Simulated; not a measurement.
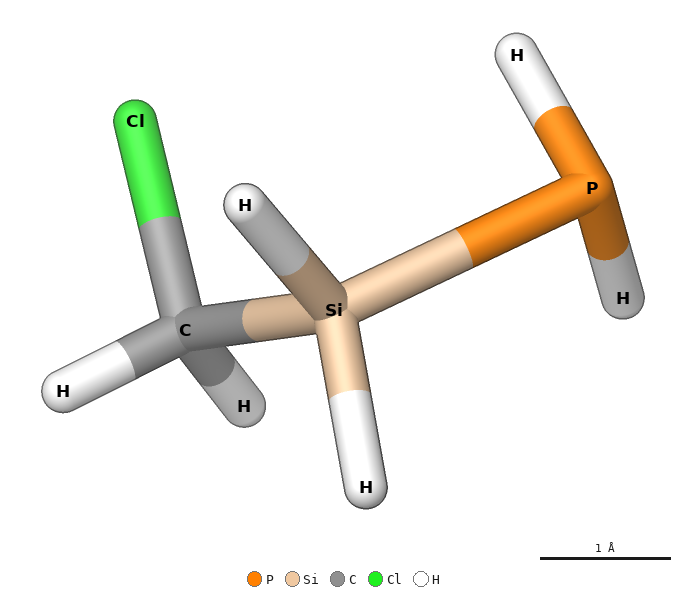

Starting geometry of the run.

The calculation was set up as follows.

```yaml
crystal:
  periodic: [false, false, false]
  atoms:
    - {symbol: P, position_ang: [-1.997474, 0.200361, -0.829395]}
    - {symbol: Si, position_ang: [-0.261000, -0.874393, 0.107772]}
    - {symbol: C, position_ang: [1.215022, 0.231406, 0.514733]}
    - {symbol: Cl, position_ang: [1.870915, 0.971269, -0.970298]}
    - {symbol: H, position_ang: [-1.164163, 0.937212, -1.712608]}
    - {symbol: H, position_ang: [-2.005178, 1.220274, 0.161182]}
    - {symbol: H, position_ang: [0.193492, -1.943961, -0.816659]}
    - {symbol: H, position_ang: [-0.727793, -1.490521, 1.381185]}
    - {symbol: H, position_ang: [0.939360, 1.040713, 1.191572]}
    - {symbol: H, position_ang: [2.020019, -0.343561, 0.975417]}
basis:
  gaussian: {orbitals: def2-SVP}
hamiltonian: {xc: {name: revPBE}, dispersion: d4}
md: {timestep: 0.5 fs, n_steps: 50, ensemble: nvt_nose_hoover, temperature: 300, initial_velocities: maxwell_boltzmann, seed: 311}
```

Command:

```sh
dft run in.yaml --threads 2 --pin off --events-out ev --progress --plain --max-ram 4352MiB
```

Output (its end):

```
mean field -30807.54113737 eV, -1132.1562546968 hartree, gradient 1.7e-5 eV, S^2 0.000000; 1 other end points of the search recorded, 0 dependent functions left out
the calculation of the forces begins
reference -30807.54117943 eV, -1132.1562562425 hartree; 29, 29 occupied and 69, 69 virtual orbitals, 1104 factors
md step    50: t =    25.00 fs  T =   170.7 K  F+E_penalty+E_count = -30808.24372498 eV  E_kin = 0.176509 eV  conserved = -30808.07112482 eV  (27 SCF iters, 3 dispersion substeps)
Total energy: -30808.24376704 eV, -1132.1820758612 hartree
Atom 0 at    -2.034682     0.197822    -0.836452 Å, force     0.554011     0.619522    -0.593592 eV/Å
Atom 1 at    -0.295284    -0.912588     0.113455 Å, force     0.971894    -0.539773     0.136036 eV/Å
Atom 2 at     1.220777     0.249761     0.568050 Å, force     0.430090    -0.635288    -1.165063 eV/Å
Atom 3 at     1.929365     0.997864    -0.999319 Å, force    -0.547048    -0.113533     0.572390 eV/Å
Atom 4 at    -1.197357     1.168491    -1.617784 Å, force    -0.412070    -0.790987     0.503741 eV/Å
Atom 5 at    -2.001981     1.055776     0.309933 Å, force    -0.175322     0.187726     0.187176 eV/Å
Atom 6 at     0.214377    -2.121843    -0.716553 Å, force    -0.263755     0.687008     0.288057 eV/Å
Atom 7 at    -0.809707    -1.486539     1.435494 Å, force     0.039820     0.177344    -0.290987 eV/Å
Atom 8 at     0.894319     1.051605     1.237727 Å, force     0.011789     0.453045     0.181388 eV/Å
Atom 9 at     2.130456    -0.259159     0.975082 Å, force    -0.609408    -0.045063     0.180855 eV/Å
Dipole moment:     0.002431     0.010551     0.320725 e Å
```

The run converged.

The calculation behind this (10 atoms in its input) needed 85 s of wall time on 2 threads of Arm Neoverse V1. The host was shared with other jobs. The program was a development build.
